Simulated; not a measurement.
## Single-point calculation of AcN

- system: AcN (F-43m, 2 atoms in the cell)
- method: DFT PBE, scalar-relativistic, plane waves, PAW, no spin polarisation

The structure was built on a prototype by a generator; it need not be a known phase. It belongs to a series of runs on one base structure; here: band edges and mean potential of the bulk. Figures and captions count atoms from 1; the log counts them from 0 in places.

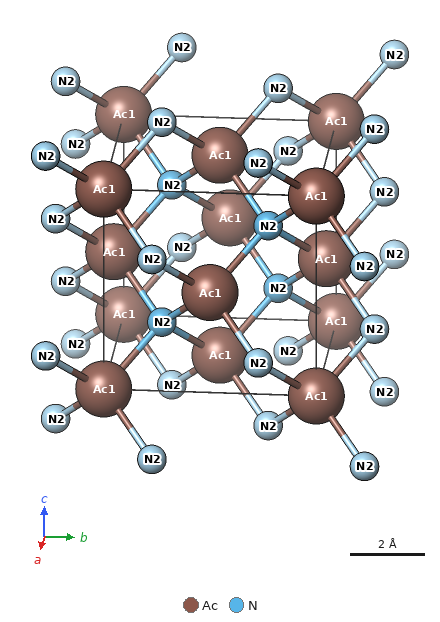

Fig. 1: The input geometry (ball-and-stick view of the cell 4 times as large as that of the calculation, set on its symmetry axes, seen at an oblique angle; neighbours outside the cell are drawn fainter; atoms are numbered from 1 in the order of the input). Near neighbours in the crystal (not all of them lie inside the picture): Ac has 4 N at 2.53 Å; N has 4 Ac at 2.53 Å.

## The input
```yaml
crystal:
  lattice:
    - [0.0, 2.9200534394, 2.9200534394]
    - [2.9200534394, 0.0, 2.9200534394]
    - [2.9200534394, 2.9200534394, 0.0]
  atoms:
    - { symbol: Ac, position: [0.0, 0.0, 0.0] }
    - { symbol: "N", position: [0.25, 0.25, 0.25] }
basis:
  ecutwfc: 600
  ecutrho_ratio: 5
kpoints:
  mp_grid: { grid: [10, 10, 10] }
  band_path: { path: [VBM, CBM], npoints: 2 }
hamiltonian:
  xc: pbe
scf:
  occupations: { method: gaussian, width: 0.01 }
output:
  forces: true
  stress: true
  eigenvalues: true
```

Machine: 2 threads of Arm Neoverse V1, 24 GiB of memory available, shared host.

Run as:
```bash
dft run input.yaml --threads 2 --pin off --max-ram 5632MiB --backend cpu --events-out ev --progress --plain --runs-dir out
```

## What the program printed
```
Engine: dft, aarch64-unknown-linux-gnu
Pseudopotentials: kind: paw
Pseudopotential: Ac, paw, valence charge 21, recommended cutoff 590 eV (normal), Ac.paw
Pseudopotential: N, paw, valence charge 5, recommended cutoff 420 eV (normal), N.paw
Functional definition: PBE
  parameter kappa = 0.804
  parameter beta = 0.06672455060314922
  exchange = pbe_x(kappa = kappa, mu = beta*pi^2/3)
  correlation = pbe_c(beta = beta)
Crystal: 2 atoms, lattice volume = 49.797 Å³
Basis set: ecut = 600 eV, 1687 PW (Γ), exchange–correlation on 80×80×80 points (8 copies of the dense FFT grid, shifted against one another)
Bands: 17, of which v1, the nominal top of the filled ones, is band 13 counted from 1 (12 counted from 0)
Symmetry: 24 space group operations
Space group: F-43m (ITA 216), of the structure as read, at distance tolerance 3.7e-5 Å
k-points: 47 of 1000 (time reversal used)
Non-local potential: Ac, projectors of the file, l = 0: 3, l = 1: 3, l = 2: 3, l = 3: 3
Non-local potential: N, projectors of the file, l = 0: 2, l = 1: 2, l = 2: 1
PAW form: soft (Blöchl's): semilocal exchange-correlation on the pseudo side does not see the compensation charge
PAW one-centre angular grid: Ac, 590 points (default); XC on 64 Gauss nodes
PAW one-centre angular grid: N, 110 points (default); XC on 64 Gauss nodes
Initial density: superposition of atomic densities (chi_scale 0.1, normalization cell, long waves kept (reshape's long-wave potential 0.00 eV rms))
Initial wavefunctions: pseudopotential atomic-orbital guess
Functional: x = pbe(κ = 0.804, μ = 0.2195149727645171), c = pbe(β = 0.06672455060314922)
SCF iter   1: F=—  HF=-16421.156298 eV  |F-HF|=—  |Δ(HF+E_count)|=         —  Δρ=4.58e-2  dr2=2.18e0  ethr=3.10e-3  ⟨swp⟩=10.7  Hψ=5980  notcnv=0
preconditioner: auto → none  [insulator: Δε(μ)=1.111 eV  Ē_g=12.472 eV  σ=0.010 eV  W_gap=1.00  n_scr=14 (ndim 8)  ℏωp=19.7 eV  f_vac=0.000  D(μ)=0.00/eV (n_scr^D=0)  ε∞_Penn≈3.5]
SCF iter   2: F=—  HF=-16420.664672 eV  |F-HF|=—  |Δ(HF+E_count)|=   4.92e-1  Δρ=1.80e-2  dr2=1.82e-1  ethr=3.10e-3  ⟨swp⟩=3.1  Hψ=1725  notcnv=0
SCF iter   3: F=—  HF=-16420.648314 eV  |F-HF|=—  |Δ(HF+E_count)|=   1.64e-2  Δρ=4.43e-3  dr2=1.21e-2  ethr=7.01e-4  ⟨swp⟩=3.4  Hψ=1359  notcnv=0
SCF iter   4: F=—  HF=-16420.650003 eV  |F-HF|=—  |Δ(HF+E_count)|=   1.69e-3  Δρ=9.67e-4  dr2=2.26e-4  ethr=4.64e-5  ⟨swp⟩=2.2  Hψ=1139  notcnv=0
SCF iter   5: F=—  HF=-16420.650197 eV  |F-HF|=—  |Δ(HF+E_count)|=   1.93e-4  Δρ=2.18e-4  dr2=1.71e-5  ethr=8.71e-7  ⟨swp⟩=2.3  Hψ=1592  notcnv=0
SCF iter   6: F=—  HF=-16420.650214 eV  |F-HF|=—  |Δ(HF+E_count)|=   1.70e-5  Δρ=2.43e-5  dr2=1.38e-7  ethr=6.57e-8  ⟨swp⟩=2.5  Hψ=1269  notcnv=0
SCF iter   7: F=-16420.650214 eV  HF=-16420.650214 eV  |F-HF|=2.16e-9  |Δ(HF+E_count)|=   3.72e-7  Δρ=3.12e-6  dr2=3.16e-9  ethr=3.85e-10  ⟨swp⟩=8.6  Hψ=4687  notcnv=0
SCF 1 converged in 7 iterations: F = -16420.650214 eV  dr2 = 3.16e-9
  greatest PAW one-centre occupation: 0.994 electrons in one spin orbital (limit 2), on the Ac atom at site 0 (counted from 0), in its partial waves of l = 2
```

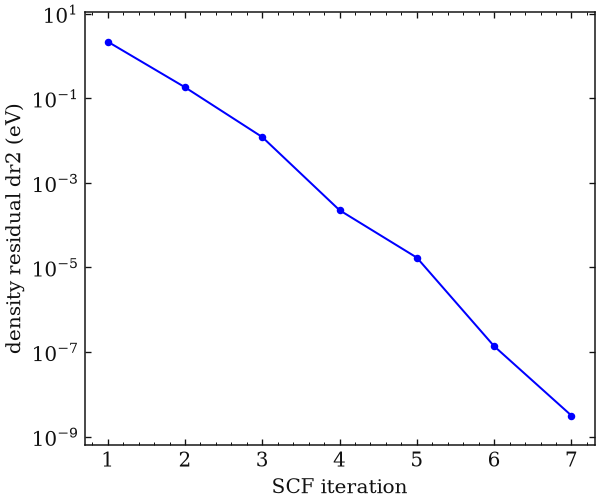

Fig. 2: Convergence of the self-consistent field: density residual dr2 against the SCF iteration. The residual falls at every step.

```
NSCF: frozen V_eff on 16 k-points
NSCF: frozen V_eff on 16 k-points
NSCF: frozen V_eff on 16 k-points
NSCF: frozen V_eff on 11 k-points
NSCF: frozen V_eff on 5 k-points
NSCF: frozen V_eff on 5 k-points
NSCF: frozen V_eff on 5 k-points
NSCF: frozen V_eff on 5 k-points
NSCF: frozen V_eff on 2 k-points
NSCF: frozen V_eff on 3 k-points
SCF converged after 7 iterations
Free energy (F): -16420.650214 eV
Harris-Foulkes:  -16420.650214 eV  (|F-HF|=2.16e-9)
Internal energy: -16420.650214 eV  (E = F + TS)
E sigma→0 (E₀):  -16420.650214 eV
Fermi energy:    11.381514 eV
--- Per-component energies (eV) ---
  E_band       = -608.561297
  E_kinetic    = 527.112758
  E_local      = -3596.090575  (includes V_loc(G=0)·N_el)
  E_nonlocal   = 677.429757
  E_hartree    = 1269.356535
  E_xc         = -679.021190
  E_vxc        = -300.148797  (∫ρ·V_xc dr)
  E_paw        = -11777.838107  (= ΣΔE_a)
  E_vpaw       = -455.577811  (= ΣTr[D̂ρ^β])
  E_aug_tail   = 0.000631  (compensation charges beyond the density's cutoff)
  E_ewald      = -2841.600023
  E_smearing   = -0.000000  (= −TS)
  E_closure    = 0.000000  (closes the sum)
  Σ components = -16420.650214   (vs F -16420.650214, Δ=0.00e0)
--- Forces (eV/Å), atoms counted from 1 ---
  atom   1  Ac     0.00000000     0.00000000     0.00000000
  atom   2  N     -0.00000000     0.00000000    -0.00000000
  max |Σ_I F_I| component: 3.70e-16 eV/Å
--- Stress (GPa, compression-positive) ---
       -0.000029       0.000000      -0.000000
        0.000000      -0.000029       0.000000
       -0.000000       0.000000      -0.000029
  P = ⅓ Tr σ = -0.0000 GPa (-0.000 kbar)
--- Band table (eV; the first three rows and the last of 47) ---
  k-point 0: bands = ["-61.2019", "-61.2019", "-61.1898", "-61.1898", "-61.1898", "-22.1740", "-1.6364", "-1.6364", "-1.6364", "-0.5737", "9.3948", "9.3948", "9.3948", "11.4781", "16.5497", "16.5497", "16.5497"]
  k-point 1: bands = ["-61.2018", "-61.2018", "-61.1898", "-61.1898", "-61.1898", "-22.1666", "-2.0556", "-1.6557", "-1.6557", "-0.1924", "9.2908", "9.4595", "9.4595", "11.9240", "15.9700", "15.9700", "16.3965"]
  k-point 2: bands = ["-61.2018", "-61.2018", "-61.1898", "-61.1898", "-61.1898", "-22.1470", "-2.7037", "-1.7055", "-1.7055", "0.3385", "9.2992", "9.6200", "9.6200", "12.8183", "15.6056", "15.6056", "16.1511"]
  k-point 46: bands = ["-61.2019", "-61.2018", "-61.1898", "-61.1897", "-61.1896", "-22.0691", "-3.7374", "-2.4061", "-2.1605", "1.6929", "9.4859", "10.3871", "11.0167", "13.6409", "14.6469", "16.8664", "17.0850"]
```

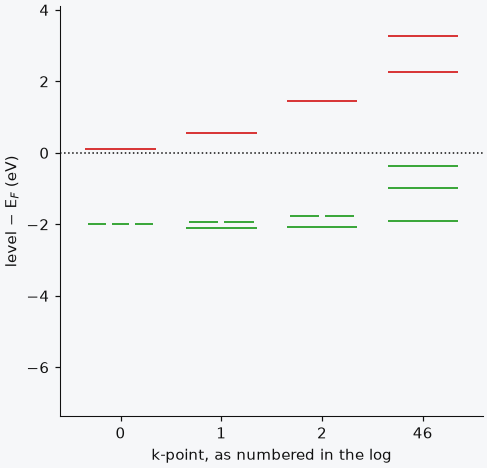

Fig. 3: Kohn–Sham levels near the Fermi level (dotted) at the few k-points that the log prints; levels within 0.02 eV of each other stand side by side. Among these points the highest filled and lowest empty levels are 0.46 eV apart; the gap on the full mesh, 0.19 eV, has an edge at a point that isn't printed.

## Summary

- outcome: converged
- space group (tolerance 0.01 Å): F-43m (216)
- electrons treated: 26
- free energy: −16420.6502 eV
- Fermi energy: 11.382 eV
- gap on the k-point mesh: 0.19 eV
- gap on the band path: 0.19 eV
- pressure: 0.00 GPa
- largest force (length of the vector): under 0.001 eV/Å
- wall time: 8.3 s (CPU time 16 s)
- peak memory: 0.46 GiB

## Notes

Spin–orbit coupling is left out, which matters for Ac.
